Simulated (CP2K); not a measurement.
**PBE/DZVP-MOLOPT-SR-GTH (core potential) run of Si2NH6Cl (SMILES N[SiH]([SiH3])Cl)**

Aim: the energy change on altering one bond length of Si2NH6Cl at PBE/DZVP-MOLOPT-SR-GTH (core potential), from 2 runs. 

The results are computed with CP2K 2026.2.

3 further runs of the same task are left out: 2 that didn't finish, 1 set aside as unsound or not needed.

## Step 1: The structure to begin with

Si2NH6Cl: 10 atoms, total charge 0, spin state singlet. SMILES: `N[SiH]([SiH3])Cl`. The coordinates come from a PBE0-D4/def2-TZVP relaxation. This is one conformer, not always the lowest.

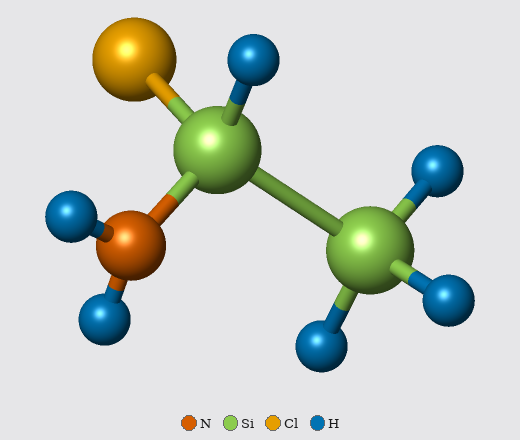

Viewed from a chosen angle; nitrogen orange, silicon green, chlorine amber, hydrogen blue.

## Step 2: A single-point energy at PBE/DZVP-MOLOPT-SR-GTH (core potential)

The input, calc.inp:

```
&global
 project_name calc
 run_type ENERGY
 print_level MEDIUM
&end global

&force_eval
 method Quickstep
 &dft
  basis_set_file_name BASIS_MOLOPT
  potential_file_name GTH_POTENTIALS
  &qs
   method GPW
   eps_default 1.0E-10
  &end qs
  &mgrid
   cutoff 400
   rel_cutoff 50
   ngrids 4
  &end mgrid
  &poisson
   periodic NONE
   poisson_solver MULTIPOLE
  &end poisson
  &scf
   scf_guess ATOMIC
   eps_scf 1.0E-06
   max_scf 80
   added_mos 5
   &diagonalization
    algorithm STANDARD
   &end diagonalization
   &mixing
    method BROYDEN_MIXING
    alpha 0.3
    nbuffer 8
   &end mixing
  &end scf
  &xc
   &xc_functional PBE
   &end xc_functional
  &end xc
  &print
   &moments
    periodic F
    reference COM
    max_moment 1
   &end moments
   &mo ON
    energies T
    occupation_numbers T
    ndigits 6
    &each
     qs_scf 0
    &end each
    add_last NUMERIC
   &end mo
   &hirshfeld OFF
   &end hirshfeld
  &end print
 &end dft
 &subsys
  &cell
   abc 10.6 11.8 11.1
   periodic NONE
  &end cell
  &coord
   N     -0.500400     1.640400    -0.476600
   Si    -0.088700     0.024400    -0.834700
   Si     0.678000    -1.030800     1.103600
   Cl    -1.669600    -1.135800    -1.538400
   H     -1.066800     1.857300     0.327900
   H     -0.657600     2.302300    -1.220500
   H      0.889100     0.060000    -1.948200
   H      0.872200    -2.482600     0.855100
   H     -0.336100    -0.853800     2.179500
   H      1.962900    -0.432600     1.555400
  &end coord
  &topology
   &center_coordinates
   &end center_coordinates
  &end topology
  &kind N
   basis_set DZVP-MOLOPT-SR-GTH-q5
   potential GTH-PBE-q5
  &end kind
  &kind Si
   basis_set DZVP-MOLOPT-SR-GTH-q4
   potential GTH-PBE-q4
  &end kind
  &kind Cl
   basis_set DZVP-MOLOPT-SR-GTH-q7
   potential GTH-PBE-q7
  &end kind
  &kind H
   basis_set DZVP-MOLOPT-SR-GTH-q1
   potential GTH-PBE-q1
  &end kind
 &end subsys
&end force_eval
```

On the command line:

```console
$ OMP_NUM_THREADS=1 cp2k.psmp -i calc.inp -o calc.out
```

Standard output:

```text
CP2K| version string:                                       CP2K version 2026.2
[...]
 GLOBAL| Method name                                                        CP2K
[...]
 GLOBAL| Run type                                                         ENERGY
[...]
 DFT| Spin restricted Kohn-Sham (RKS) calculation                            RKS
 DFT| Multiplicity                                                             1
[...]
 DFT| Charge                                                                   0
[...]
 FUNCTIONAL| PBE:
 QS| Method:                                                                 GPW
[...]
 QS| Density cutoff [a.u.]:                                                200.0
[...]
 QS| Relative density cutoff [a.u.]:                                        25.0
[...]
                             - Atoms:                                         10
[...]
                             - Spherical basis functions:                     82
[...]
 Number of electrons:                                                         26
[...]
     1 NoMix/Diag. 0.30E+00    3.6     1.16225020       -35.5716305702 -3.56E+01
[...]
    18 Broy./Diag. 0.30E+00    4.5     0.00000081       -36.3806428647  1.29E-06
  *** SCF run converged in    18 steps ***
[...]
  Overlap energy of the core charge distribution:               0.00000025717839
  Self energy of the core charge distribution:                -87.54321524660972
  Core Hamiltonian energy:                                     22.56079609008939
  Hartree energy:                                              38.61222348989478
  Exchange-correlation energy:                                -10.01044745528150
  Total energy:                                               -36.38064286472866
[...]
                     Mulliken Population Analysis
 #  Atom  Element  Kind  Atomic population                           Net charge
       1     N        1          5.225595                             -0.225595
       2     Si       2          3.872373                              0.127627
       3     Si       2          4.203883                             -0.203883
       4     Cl       3          7.173113                             -0.173113
       5     H        4          0.885655                              0.114345
       6     H        4          0.885806                              0.114194
       7     H        4          0.939428                              0.060572
       8     H        4          0.937121                              0.062879
       9     H        4          0.938618                              0.061382
      10     H        4          0.938408                              0.061592
 # Total charge                             26.000000                 -0.000000
[...]
  Dipole moment [Debye]
    X=  0.1501095E+00 Y=  0.1708050E+01 Z=  0.5581271E+00  Total=      1.8031843
 ENERGY| Total FORCE_EVAL ( QS ) energy [hartree]            -36.380642864728664
[...]
```

Run time: 86 s. Hardware: 1 thread of Intel Xeon at 2.70GHz, shared host; peak memory 1.8 GiB.

## Step 3: The distorted shape, same level

The input, molecule.xyz:

```xyz
10

N     -0.597501     2.366308    -0.352349
Si    -0.185801     0.750308    -0.710449
Si     0.580899    -0.304892     1.227851
Cl    -1.766701    -0.409892    -1.414149
H     -1.163901     2.583208     0.452151
H     -0.754701     3.028208    -1.096249
H      0.791999     0.785908    -1.823949
H      0.872200    -2.482600     0.855100
H     -0.433201    -0.127892     2.303751
H      1.865799     0.293308     1.679651
```

The input, job.inp:

```
&GLOBAL
   PROJECT job
   RUN_TYPE ENERGY
   PRINT_LEVEL MEDIUM
&END

&FORCE_EVAL
   METHOD Quickstep
   &DFT
      BASIS_SET_FILE_NAME BASIS_MOLOPT
      POTENTIAL_FILE_NAME GTH_POTENTIALS
      CHARGE 0
      MULTIPLICITY 1
      &QS
         METHOD GPW
         EPS_DEFAULT 1.0E-10
      &END
      &MGRID
         CUTOFF 400
         REL_CUTOFF 50
         NGRIDS 4
      &END
      ! no periodic images
      &POISSON
         PERIODIC NONE
         POISSON_SOLVER MULTIPOLE
      &END
      ! self-consistent field
      &SCF
         SCF_GUESS ATOMIC
         EPS_SCF 1.0E-06
         MAX_SCF 50
         &OT ON
            MINIMIZER DIIS
            PRECONDITIONER FULL_ALL
         &END
         &OUTER_SCF
            EPS_SCF 1.0E-06
            MAX_SCF 8
         &END
      &END
      &XC
         &XC_FUNCTIONAL PBE
         &END
      &END
      &PRINT
         &MOMENTS
            PERIODIC F
            REFERENCE COM
            MAX_MOMENT 1
         &END
         &MO_CUBES
            NLUMO 5
            NHOMO -1
            WRITE_CUBE F
         &END
         &HIRSHFELD OFF
         &END
      &END
   &END
   ! structure
   &SUBSYS
      &CELL
         ABC [angstrom] 10.6 12.5 11.1
         PERIODIC NONE
      &END
      &TOPOLOGY
         COORD_FILE_NAME molecule.xyz
         COORD_FILE_FORMAT XYZ
         &CENTER_COORDINATES
         &END
      &END
      &KIND N
         BASIS_SET DZVP-MOLOPT-SR-GTH-q5
         POTENTIAL GTH-PBE-q5
      &END
      &KIND Si
         BASIS_SET DZVP-MOLOPT-SR-GTH-q4
         POTENTIAL GTH-PBE-q4
      &END
      &KIND Cl
         BASIS_SET DZVP-MOLOPT-SR-GTH-q7
         POTENTIAL GTH-PBE-q7
      &END
      &KIND H
         BASIS_SET DZVP-MOLOPT-SR-GTH-q1
         POTENTIAL GTH-PBE-q1
      &END
   &END
&END
```

On the command line:

```console
$ OMP_NUM_THREADS=1 cp2k.psmp job.inp > job.out
```

Standard output:

```text
CP2K| version string:                                       CP2K version 2026.2
[...]
 GLOBAL| Method name                                                        CP2K
[...]
 GLOBAL| Run type                                                         ENERGY
[...]
 DFT| Spin restricted Kohn-Sham (RKS) calculation                            RKS
 DFT| Multiplicity                                                             1
[...]
 DFT| Charge                                                                   0
[...]
 FUNCTIONAL| PBE:
 QS| Method:                                                                 GPW
[...]
 QS| Density cutoff [a.u.]:                                                200.0
[...]
 QS| Relative density cutoff [a.u.]:                                        25.0
[...]
                             - Atoms:                                         10
[...]
                             - Spherical basis functions:                     82
[...]
 Number of electrons:                                                         26
[...]
     1 OT DIIS     0.15E+00    3.3     0.20084378       -33.5329368098 -3.35E+01
[...]
    32 OT DIIS     0.15E+00    3.4     0.00000070       -36.3023836507 -4.90E-11
  *** SCF run converged in    32 steps ***
[...]
  Overlap energy of the core charge distribution:               0.00000024821048
  Self energy of the core charge distribution:                -87.54321524660972
  Core Hamiltonian energy:                                     22.39616130750405
  Hartree energy:                                              38.76176545689778
  Exchange-correlation energy:                                 -9.91709541669666
  Total energy:                                               -36.30238365069406
[...]
                     Mulliken Population Analysis
 #  Atom  Element  Kind  Atomic population                           Net charge
       1     N        1          5.219101                             -0.219101
       2     Si       2          3.864748                              0.135252
       3     Si       2          4.353017                             -0.353017
       4     Cl       3          7.170145                             -0.170145
       5     H        4          0.884635                              0.115365
       6     H        4          0.885697                              0.114303
       7     H        4          0.938741                              0.061259
       8     H        4          0.830149                              0.169851
       9     H        4          0.927302                              0.072698
      10     H        4          0.926464                              0.073536
 # Total charge                             26.000000                  0.000000
[...]
  Dipole moment [Debye]
    X=  0.1083902E+00 Y=  0.1688687E+01 Z=  0.4682272E+00  Total=      1.7557473
[...]
 HOMO - LUMO gap [eV] :    4.628995
 ENERGY| Total FORCE_EVAL ( QS ) energy [hartree]            -36.302383650694061
[...]
```

Wall time 2 min (1 thread of Intel Xeon at 2.70GHz, shared host); peak memory 1.1 GiB.

## Step 4: Results

At PBE/DZVP-MOLOPT-SR-GTH (core potential):

```
                                                          quantity         value
                                         first shape: total energy  -36.38064 Eh
                                        first shape: dipole moment        1.80 D
                                          first shape: HOMO energy      -6.55 eV
                                          first shape: LUMO energy      -0.70 eV
                                        first shape: HOMO–LUMO gap       5.85 eV
                                     distorted shape: total energy  -36.30238 Eh
                                    distorted shape: dipole moment        1.76 D
                                      distorted shape: HOMO energy      -6.45 eV
                                      distorted shape: LUMO energy      -1.82 eV
                                    distorted shape: HOMO–LUMO gap       4.63 eV
energy change with the Si3–H8 bond stretched from 1.486 to 2.228 Å      2.130 eV
```

What this shows: With the Si3–H8 bond stretched from 1.486 to 2.228 Å the energy rises by 2.13 eV (205 kJ/mol). The first shape isn't relaxed at this level, so the change isn't measured from a minimum.
